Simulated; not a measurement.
**Hf(0001) / 4.5 Å vacuum / Mg(0001): current against voltage**

How does Hf(0001) / 4.5 Å vacuum / Mg(0001) conduct as the bias rises, and where does the voltage fall?

Calculated with an electronic-structure code; plane-wave DFT, LDA, PAW files; density and current solved under bias between two reservoirs (Landauer), atoms on ideal sites; PAW set soft_1, in the first sound run; inputs show where later runs differ.

## Step 1: The structure

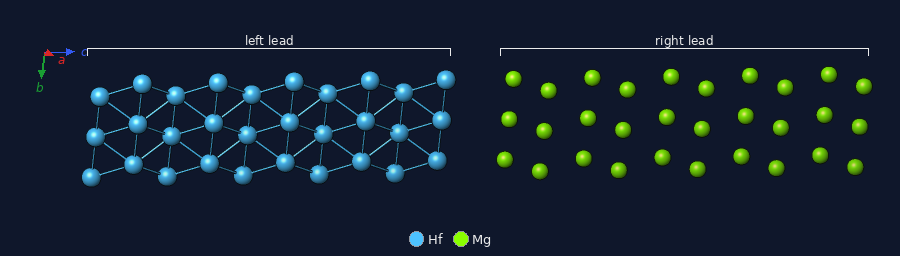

Start, viewed from the side, with the c axis across the page; hafnium blue, magnesium green. 1×3×1 cells are drawn.

The cell holds 20 atoms: 10 Hf and 10 Mg. Its edges and angles: a = 3.197 Å, b = 3.197 Å, c = 64.891 Å, α = 90.0°, β = 90.0°, γ = 120.0°. It derives from Hf and Mg. Regions: left lead, 10 atoms (10 Hf); right lead, 10 atoms (10 Mg). Vacuum lies along c.

## Step 2: Current against voltage

The density is solved on a 7×7 mesh with one point along the slab's normal, since vacuum closes the cell; the transmission takes a finer 20×20 mesh, because tunnelling weighs small parts of the zone. The current is taken at 300 K, and the energy step of 0.036 eV resolves that Fermi function; the density is filled with the wider smearing of 0.1 eV, which the coarser mesh needs. The outer part of each lead acts as a reservoir. Both signs of the bias are run because the two electrodes differ.

Input file input.yaml:

```yaml
crystal:
  lattice:
    - [3.1967, 0.0, 0.0]
    - [-1.59835, 2.7684234083, 0.0]
    - [0.0, 0.0, 64.8913391321]
  atoms:
    - { symbol: Hf, position: [0.3333333333, 0.6666666667, 0.107872639] }
    - { symbol: Hf, position: [0.6666666667, 0.3333333333, 0.1468439414] }
    - { symbol: Hf, position: [0.3333333333, 0.6666666667, 0.1858152438] }
    - { symbol: Hf, position: [0.6666666667, 0.3333333333, 0.2247865462] }
    - { symbol: Hf, position: [0.3333333333, 0.6666666667, 0.2637578486] }
    - { symbol: Hf, position: [0.6666666667, 0.3333333333, 0.302729151] }
    - { symbol: Hf, position: [0.3333333333, 0.6666666667, 0.3417004534] }
    - { symbol: Hf, position: [0.6666666667, 0.3333333333, 0.3806717557] }
    - { symbol: Hf, position: [0.3333333333, 0.6666666667, 0.4196430581] }
    - { symbol: Hf, position: [0.6666666667, 0.3333333333, 0.4586143605] }
    - { symbol: Mg, position: [0.6666666667, 0.3333333333, 0.527961057] }
    - { symbol: Mg, position: [0.3333333333, 0.6666666667, 0.5684239797] }
    - { symbol: Mg, position: [0.6666666667, 0.3333333333, 0.6088869024] }
    - { symbol: Mg, position: [0.3333333333, 0.6666666667, 0.649349825] }
    - { symbol: Mg, position: [0.6666666667, 0.3333333333, 0.6898127477] }
    - { symbol: Mg, position: [0.3333333333, 0.6666666667, 0.7302756703] }
    - { symbol: Mg, position: [0.6666666667, 0.3333333333, 0.770738593] }
    - { symbol: Mg, position: [0.3333333333, 0.6666666667, 0.8112015157] }
    - { symbol: Mg, position: [0.6666666667, 0.3333333333, 0.8516644383] }
    - { symbol: Mg, position: [0.3333333333, 0.6666666667, 0.892127361] }
kpoints:
  mp_grid: { grid: [7, 7, 1] }
hamiltonian:
  xc: lda
  pseudopotentials: { kind: paw, paw: { folder: soft_1 }, xc_functional: pbe }
scf:
  occupations: { method: fermi_dirac, width: 0.1 }
  max_iter: 80
output:
  current_voltage:
    leads: [[4, 6], [14, 16]]
    bias: [0.3, -0.3, 0.6, -0.6]
    kmesh: [20, 20]
    de: 0.036
    electrode_ends: [9, 10]
  write_potential: true
  write_density: true
  volumetric_format: npy
  elf: true
```

Started as:

```
$ dft run input.yaml --threads 4 --pin off --max-ram 15360MiB --backend cpu --events-out ev --progress --plain --runs-dir out
```

Numbers of over 12 decimals in the logs are rounded to 6 here.

What it wrote:

```text
Engine: dft, aarch64-unknown-linux-gnu
Pseudopotentials: kind: paw
Pseudopotential: Hf, paw, valence charge 26, recommended cutoff 420 eV (normal), soft_1/Hf.paw
Pseudopotential: Mg, paw, valence charge 10, recommended cutoff 420 eV (normal), soft_1/Mg.paw
Functional definition: SPW92
  exchange = slater_x
  correlation = pw_c
Crystal: 20 atoms, lattice volume = 574.277 Å³
Basis set: ecut = 420 eV, 11329 PW (Γ)
Bands: 216, of which v1, the nominal top of the filled ones, is band 180 counted from 1 (179 counted from 0)
Symmetry: 6 space group operations
Space group: P3m1 (ITA 156), of the structure as read, at distance tolerance 8.3e-5 Å
k-points: 8 of 49 (time reversal used)
Non-local potential: Hf, projectors of the file, l = 0: 3, l = 1: 2, l = 2: 2, l = 3: 3
Non-local potential: Mg, projectors of the file, l = 0: 3, l = 1: 2, l = 2: 1
PAW form: soft (Blöchl's): semilocal exchange-correlation on the pseudo side does not see the compensation charge
PAW frozen core: Hf, regenerated for the run's functional, and the local potential with it (the file was generated under x = pbe(κ = 0.804, μ = 0.219515), c = pbe(β = 0.066725))
PAW frozen core: Mg, regenerated for the run's functional, and the local potential with it (the file was generated under x = pbe(κ = 0.804, μ = 0.219515), c = pbe(β = 0.066725))
PAW one-centre angular grid: Hf, 590 points (default); XC on 64 Gauss nodes
PAW one-centre angular grid: Mg, 110 points (default); XC on 64 Gauss nodes
Initial density: superposition of atomic densities (neutral atoms: chi_scale 0, normalization atom)
Initial wavefunctions: pseudopotential atomic-orbital guess
Functional: x = slater, c = lda
SCF iter   1: F=—  HF=-173799.592590 eV  |F-HF|=—  |Δ(HF+E_count)|=         —  Δρ=3.82e-2  dr2=4.74e3  ethr=3.10e-3  ⟨swp⟩=6.4  Hψ=6776  notcnv=0  defer=17
preconditioner: auto → LDOS  [metal: Δε(μ)=0.039 eV  Ē_g=11.094 eV  σ=0.100 eV  W_gap=0.10  n_scr=190 (ndim 8)  ℏωp=21.9 eV  f_vac=0.183  D(μ)=19.08/eV (n_scr^D=164)  β→1.0]
SCF iter   2: F=—  HF=-173789.430484 eV  |F-HF|=—  |Δ(HF+E_count)|=    1.02e1  Δρ=1.88e-2  dr2=1.21e2  ethr=3.10e-3  ⟨swp⟩=3.2  Hψ=3412  notcnv=0  defer=55
SCF iter   3: F=—  HF=-173788.947155 eV  |F-HF|=—  |Δ(HF+E_count)|=   4.83e-1  Δρ=1.59e-2  dr2=1.71e1  ethr=3.10e-3  ⟨swp⟩=3.4  Hψ=3661  notcnv=0  defer=37
SCF iter   4: F=—  HF=-173788.026052 eV  |F-HF|=—  |Δ(HF+E_count)|=   9.21e-1  Δρ=3.92e-3  dr2=5.62e0  ethr=3.10e-3  ⟨swp⟩=3.2  Hψ=3237  notcnv=0  defer=40
SCF iter   5: F=—  HF=-173787.955292 eV  |F-HF|=—  |Δ(HF+E_count)|=   7.08e-2  Δρ=9.60e-4  dr2=1.24e-1  ethr=1.56e-3  ⟨swp⟩=2.0  Hψ=1872  notcnv=0  defer=36
SCF iter   6: F=—  HF=-173787.954031 eV  |F-HF|=—  |Δ(HF+E_count)|=   1.26e-3  Δρ=2.85e-4  dr2=1.71e-2  ethr=3.45e-5  ⟨swp⟩=1.6  Hψ=1880  notcnv=0  defer=36
SCF iter   7: F=—  HF=-173787.953672 eV  |F-HF|=—  |Δ(HF+E_count)|=   3.59e-4  Δρ=1.03e-4  dr2=6.91e-4  ethr=4.74e-6  ⟨swp⟩=1.9  Hψ=2424  notcnv=0  defer=36
SCF iter   8: F=—  HF=-173787.953668 eV  |F-HF|=—  |Δ(HF+E_count)|=   3.84e-6  Δρ=3.31e-5  dr2=3.99e-5  ethr=1.92e-7  ⟨swp⟩=2.4  Hψ=2609  notcnv=0  defer=36
SCF iter   9: F=—  HF=-173787.953388 eV  |F-HF|=—  |Δ(HF+E_count)|=   2.80e-4  Δρ=1.24e-5  dr2=1.98e-6  ethr=1.11e-8  ⟨swp⟩=2.5  Hψ=2665  notcnv=0  defer=36
SCF iter  10: F=—  HF=-173787.953388 eV  |F-HF|=—  |Δ(HF+E_count)|=   3.56e-7  Δρ=4.46e-6  dr2=1.49e-6  ethr=5.51e-10  ⟨swp⟩=20.2  Hψ=4967  notcnv=0  defer=36
SCF iter  11: F=—  HF=-173787.953388 eV  |F-HF|=—  |Δ(HF+E_count)|=   1.25e-7  Δρ=1.67e-6  dr2=1.26e-7  ethr=4.14e-10  ⟨swp⟩=3.0  Hψ=2477  notcnv=0  defer=36
SCF iter  12: F=-173787.953388 eV  HF=-173787.953389 eV  |F-HF|=2.14e-8  |Δ(HF+E_count)|=   1.87e-8  Δρ=6.69e-7  dr2=2.77e-8  ethr=1.00e-12  ⟨swp⟩=33.0  Hψ=26710  notcnv=10
SCF 1 converged in 12 iterations: F = -173787.953388 eV  dr2 = 2.77e-8
  greatest PAW one-centre occupation: 1.000 electrons in one spin orbital (limit 2), on the Mg atom at site 18 (counted from 0), in its partial waves of l = 0
bias +0 V, iteration  1: dr2 1.55e-1 eV, mean Fermi level 8.3033 eV
bias +0 V, iteration  2: dr2 2.25e-3 eV, mean Fermi level 8.3082 eV
bias +0 V, iteration  3: dr2 3.01e-4 eV, mean Fermi level 8.3087 eV
bias +0 V, iteration  4: dr2 9.14e-6 eV, mean Fermi level 8.3091 eV
bias +0 V, iteration  5: dr2 2.10e-6 eV, mean Fermi level 8.3092 eV
bias +0 V, iteration  6: dr2 2.96e-7 eV, mean Fermi level 8.3093 eV
bias +0 V, iteration  7: dr2 3.96e-8 eV, mean Fermi level 8.3094 eV
bias +0.3 V, iteration  1: dr2 4.76e1 eV, mean Fermi level 8.2629 eV
bias +0.3 V, iteration  2: dr2 7.15e0 eV, mean Fermi level 8.3013 eV
bias +0.3 V, iteration  3: dr2 5.53e-1 eV, mean Fermi level 8.3171 eV
bias +0.3 V, iteration  4: dr2 6.35e-3 eV, mean Fermi level 8.3216 eV
bias +0.3 V, iteration  5: dr2 9.88e-5 eV, mean Fermi level 8.3219 eV
bias +0.3 V, iteration  6: dr2 7.71e-5 eV, mean Fermi level 8.3218 eV
bias +0.3 V, iteration  7: dr2 5.17e-6 eV, mean Fermi level 8.3219 eV
bias +0.3 V, iteration  8: dr2 2.99e-7 eV, mean Fermi level 8.3219 eV
bias +0.3 V, iteration  9: dr2 5.30e-8 eV, mean Fermi level 8.3219 eV
bias -0.3 V, iteration  1: dr2 4.21e-2 eV, mean Fermi level 8.2979 eV
bias -0.3 V, iteration  2: dr2 1.19e-2 eV, mean Fermi level 8.2972 eV
bias -0.3 V, iteration  3: dr2 1.10e-3 eV, mean Fermi level 8.2975 eV
bias -0.3 V, iteration  4: dr2 6.54e-5 eV, mean Fermi level 8.2977 eV
bias -0.3 V, iteration  5: dr2 5.42e-6 eV, mean Fermi level 8.2976 eV
bias -0.3 V, iteration  6: dr2 3.54e-6 eV, mean Fermi level 8.2977 eV
bias -0.3 V, iteration  7: dr2 3.21e-8 eV, mean Fermi level 8.2977 eV
bias +0.6 V, iteration  1: dr2 1.80e-1 eV, mean Fermi level 8.3312 eV
bias +0.6 V, iteration  2: dr2 2.40e-2 eV, mean Fermi level 8.3318 eV
bias +0.6 V, iteration  3: dr2 3.63e-3 eV, mean Fermi level 8.3320 eV
bias +0.6 V, iteration  4: dr2 1.80e-4 eV, mean Fermi level 8.3322 eV
bias +0.6 V, iteration  5: dr2 1.20e-5 eV, mean Fermi level 8.3323 eV
bias +0.6 V, iteration  6: dr2 4.84e-6 eV, mean Fermi level 8.3323 eV
bias +0.6 V, iteration  7: dr2 7.42e-7 eV, mean Fermi level 8.3323 eV
bias +0.6 V, iteration  8: dr2 9.90e-8 eV, mean Fermi level 8.3323 eV
bias -0.6 V, iteration  1: dr2 4.00e-1 eV, mean Fermi level 8.2894 eV
bias -0.6 V, iteration  2: dr2 1.63e-1 eV, mean Fermi level 8.2880 eV
bias -0.6 V, iteration  3: dr2 2.65e-2 eV, mean Fermi level 8.2900 eV
bias -0.6 V, iteration  4: dr2 1.26e-3 eV, mean Fermi level 8.2905 eV
bias -0.6 V, iteration  5: dr2 4.23e-4 eV, mean Fermi level 8.2903 eV
bias -0.6 V, iteration  6: dr2 8.01e-5 eV, mean Fermi level 8.2905 eV
bias -0.6 V, iteration  7: dr2 4.93e-6 eV, mean Fermi level 8.2905 eV
bias -0.6 V, iteration  8: dr2 3.75e-6 eV, mean Fermi level 8.2905 eV
bias -0.6 V, iteration  9: dr2 1.41e-7 eV, mean Fermi level 8.2905 eV
bias -0.6 V, iteration 10: dr2 7.45e-9 eV, mean Fermi level 8.2905 eV
transmission: 163 of 1628 steps passed
transmission: 326 of 1628 steps passed
[...]
transmission: 1628 of 1628 steps passed
WARN: The input density's exchange-correlation potential varies sharply where the density is thin. Do not read a vacuum level from v_tot or v_xc, or from such a field of the output density. On a cell that repeats whose density bears no net charge and no dipole along the vacuum's axis use v_es (v_loc + v_h of the components); under efield.dipole_correction with no amplitude use v_es + v_field, which holds any external [...]
SCF converged after 12 iterations
Free energy (F): -173787.953388 eV
Harris-Foulkes:  -173787.953389 eV  (|F-HF|=2.14e-8)
Internal energy: -173787.443336 eV  (E = F + TS)
E sigma→0 (E₀):  -173787.698362 eV
Entropy (-TS):   -0.510053 eV (-25.503 meV/atom)
Fermi energy:    8.308500 eV
--- Per-component energies (eV) ---
  E_band       = -5967.653533
  E_kinetic    = 4782.424230
  E_local      = -1482874.156333  (includes V_loc(G=0)·N_el)
  E_nonlocal   = 2675.510965
  E_hartree    = 736712.278104
  E_xc         = -2895.174470
  E_vxc        = -2875.597342  (∫ρ·V_xc dr)
  E_paw        = -77334.916545  (= ΣΔE_a)
  E_vpaw       = -1100.148132  (= ΣTr[D̂ρ^β])
  E_aug_tail   = -0.000271  (compensation charges beyond the density's cutoff)
  E_ewald      = 645120.515313
  E_core_change = 26.075674  (= ΣΔE_core)
  E_smearing   = -0.510053  (= −TS)
  E_closure    = -0.000000  (closes the sum)
  Σ components = -173787.953388   (vs F -173787.953388, Δ=0.00e0)
--- Band table (eV; the first three rows and the last of 8) ---
  k-point 0: bands = [... 176 lower, 8.6401, 8.7730, 8.9169, 9.0047, 9.2065, 9.2217, 9.2217, 9.2301, ... 32 higher]
  k-point 1: bands = [... 176 lower, 8.2801, 8.3387, 8.4689, 8.5270, 8.5710, 8.6981, 8.7635, 8.8480, ... 32 higher]
  k-point 2: bands = [... 176 lower, 7.7195, 7.7933, 7.8081, 8.1250, 8.2086, 8.4615, 8.6559, 8.7185, ... 32 higher]
  k-point 7: bands = [... 176 lower, 8.0508, 8.1619, 8.2060, 8.2805, 8.3952, 8.4094, 8.5274, 8.5451, ... 32 higher]
--- Current–voltage curve ---
  leads      : [4, 6] from 7.00 to 29.76 and [14, 16] from 34.26 to 57.89 Å, reservoirs outside 21.48 and 42.85
  electrodes : end at 29.76 and 34.26 Å
  density    : 260 bands, filled at a thermal energy of 1.000e-1 eV; current at 300 K
  bias (V)   current (A)   every other point   every other energy   edges, levels   drop (V)   electrons moved   misfit (meV)   iterations
        +0      0.0000e0            0.0000e0             0.0000e0        0.0000e0     +0.000            0.00e0           58.0   7
      +0.3     3.1130e-6           3.7803e-6            3.1024e-6       1.5181e-9     +0.221           7.18e-4           44.8   9
      -0.3    -2.4807e-6          -3.1605e-6           -2.4857e-6       2.3401e-9     -0.226          -1.30e-3          117.7   7
      +0.6     7.0213e-6           6.7969e-6            7.0272e-6       9.2574e-8     +0.437           1.40e-3           61.0   8
      -0.6    -5.6870e-6          -6.5566e-6           -5.6942e-6       6.6691e-8     -0.452          -4.79e-3          157.4   10
  At 0 V the conductance is 1.0209e-5 S, 1.1535e14 S/m².
```

The job ended after 21 min (4 threads of Arm Neoverse V1, shared host; peak memory 3.6 GiB; 66 min of CPU time).

The column dr2 measures how far the density is from self-consistency, as an energy; F and HF (Harris–Foulkes) agree once it is small.

Numbers from this step:

| Item | Value |
| --- | --- |
| free energy | -173787.9534 eV |
| energy at zero smearing | -173787.6984 eV |
| Fermi energy | 8.308 eV |
| conductance at 0 V | 1.15e14 S/m² |
| conductance at 0 V per cell | 0.1318 G₀ |
| current at 0.3 V | 3.11e-6 A |
| voltage drop at 0.3 V | 0.2212 V |
| current at -0.3 V | -2.48e-6 A |
| voltage drop at -0.3 V | -0.2264 V |
| current at 0.6 V | 7.02e-6 A |
| voltage drop at 0.6 V | 0.4374 V |
| current at -0.6 V | -5.69e-6 A |
| voltage drop at -0.6 V | -0.4524 V |
| cell area | 8.850 Å² |
| I/V at the lowest positive bias, per cell | 0.1339 G₀ |

Cell area 8.850 Å². Table of current through one cell, I by bias:

| bias (V) | current through one cell, I (μA) |
| --- | --- |
| -0.600 | -5.69 |
| -0.300 | -2.48 |
| 0.000 | 0 |
| 0.300 | 3.11 |
| 0.600 | 7.02 |

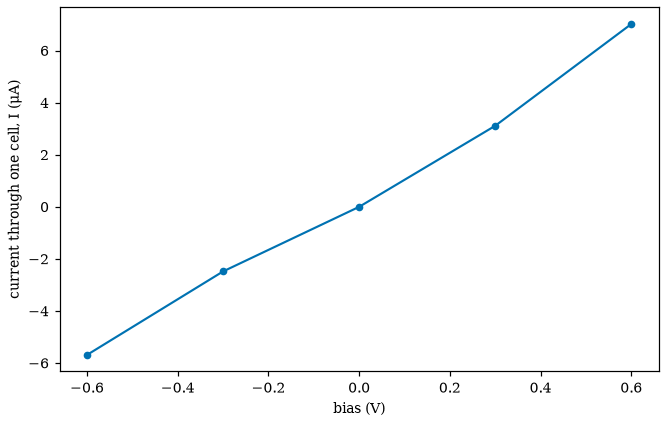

Current through one cell, I, plotted against bias.

Curves for up to five of the biases; the window between the two Fermi levels is ±V/2. Transmission per spin, zone mean against energy, zero at the mean Fermi level; read off at these points:

```
energy (eV)    0 V  0.3 V  -0.3 V  0.6 V  -0.6 V
     -0.576      -      -       -  0.242  0.0640
     -0.468      -      -       -  0.265  0.0539
     -0.360      -  0.138   0.106  0.210  0.0917
     -0.252  0.126  0.151   0.108  0.170   0.121
     -0.144  0.128  0.144   0.116  0.180   0.107
     -0.072  0.133  0.129   0.118  0.162  0.0877
     -0.036  0.124  0.128   0.105  0.158  0.0836
      0.000  0.137  0.139   0.104  0.140  0.0938
      0.036  0.135  0.145  0.0891  0.119  0.0945
      0.144  0.102  0.134   0.103  0.145   0.134
      0.252  0.138  0.130   0.150  0.168   0.162
      0.360      -  0.185   0.201  0.126   0.208
      0.468      -      -       -  0.169   0.213
      0.576      -      -       -  0.228   0.229
```

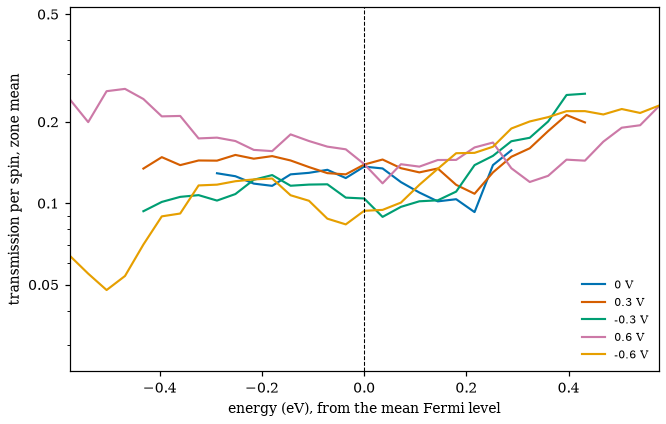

Transmission per spin, zone mean, plotted against energy.

The open channels of the leads at 0 V, zone mean by energy, zero at the Fermi level:

```csv
energy (eV),channels left,channels right
-0.288,0.465,0.873
-0.252,0.51,0.873
-0.216,0.555,0.812
-0.180,0.465,0.873
-0.144,0.6,0.963
-0.108,0.615,0.948
-0.072,0.66,0.917
-0.036,0.615,0.978
0.000,0.675,0.963
0.036,0.74,0.978
0.072,0.71,0.993
0.108,0.725,0.993
0.144,0.785,0.993
0.180,0.905,1.01
0.216,0.905,0.917
0.252,1.02,1.10
0.288,1.05,1.07
```

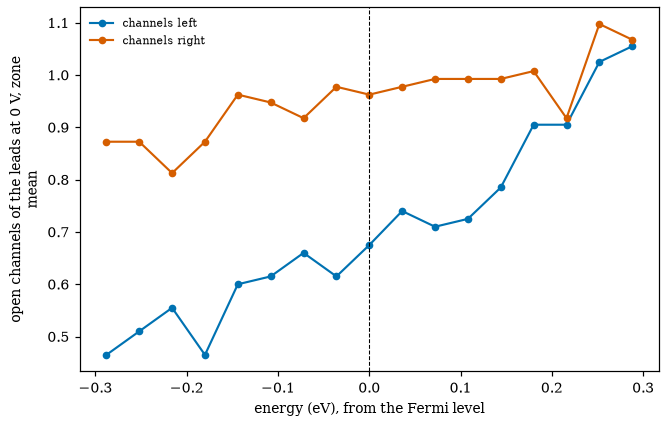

Open channels of the leads at 0 V, zone mean against energy.

Hartree potential energy less that at 0 V, planar mean against z:

```csv
z (Å),0.3 V (eV),-0.3 V (eV),0.6 V (eV),-0.6 V (eV)
0,0.0228,-0.0256,0.0418,-0.046
5,0.162,-0.163,0.321,-0.320
10,0.162,-0.162,0.322,-0.319
15,0.155,-0.155,0.309,-0.305
20,0.133,-0.128,0.264,-0.248
25,0.100,-0.0988,0.202,-0.196
30,0.00527,-0.0303,0.00810,-0.0889
35,-0.108,0.109,-0.207,0.216
40,-0.103,0.112,-0.193,0.225
45,-0.109,0.116,-0.223,0.237
50,-0.126,0.125,-0.257,0.254
55,-0.135,0.134,-0.273,0.272
60,-0.121,0.117,-0.246,0.240
```

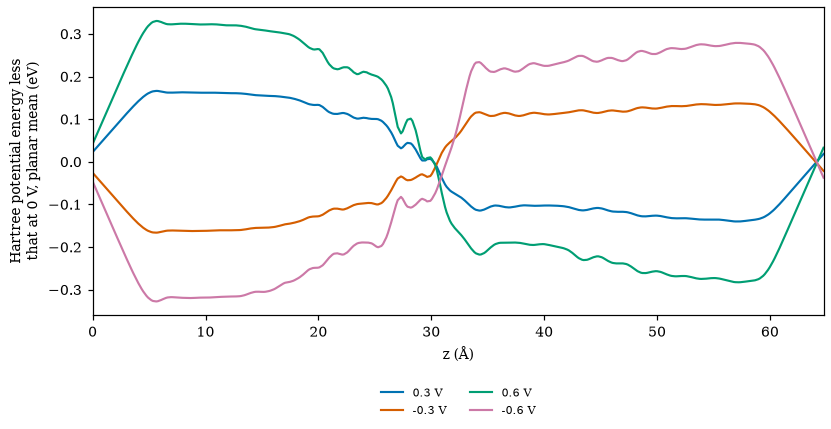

Hartree potential energy less that at 0 V, planar mean against z.

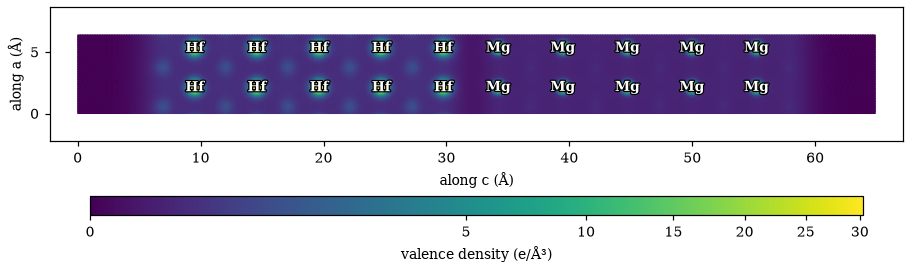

Valence density in the ca plane at fractional y = 0.333, with atoms of Hf and Mg within 0.2 Å of it. It is the smooth field of the valence electrons, not physical close to the nuclei. The colour scale is stretched toward low values.

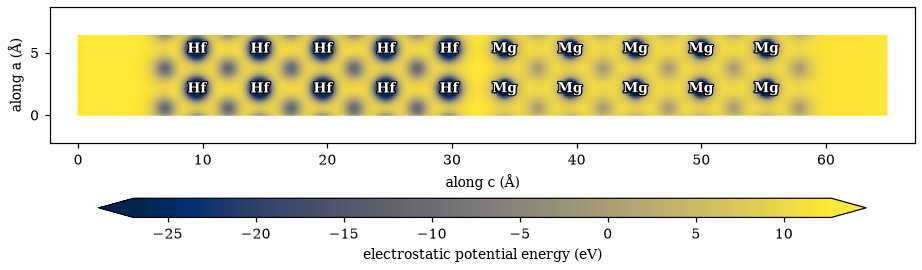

Electrostatic potential energy in the ca plane at fractional y = 0.333, with atoms of Hf and Mg within 0.2 Å of it. With pseudopotentials it is smooth inside the atoms' cores, unlike the true potential.

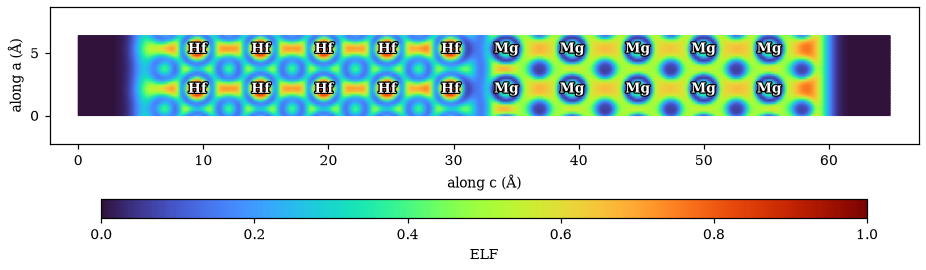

ELF in the ca plane at fractional y = 0.333, with atoms of Hf and Mg within 0.2 Å of it. It is the smooth field of the valence electrons, not physical close to the nuclei.

The biased cycles converged, and the potential of a lead differs from one period to the next by at most 157 meV, more than the few hundredths of an eV wanted.

By hand: at 0.6 V the transmission averages 0.154 per spin between −V/2 and V/2, so I ≈ G0 T V = 7.748×10⁻⁵ S × 0.154 × 0.6 V = 7.2e-6 A, against 7.0e-6 A from the program's sum.

(Part 1 of 2 ends here.)

[Logs are printed without paths, hosts, clocks, repeated set-up lines and the standing remarks that a program may print on its own settings, such as how far it seeks lower states.]

[Hosts, paths, dates, database ids (printed as entryN), source tags and the programs' standing remarks are cut or masked in the printed files.]
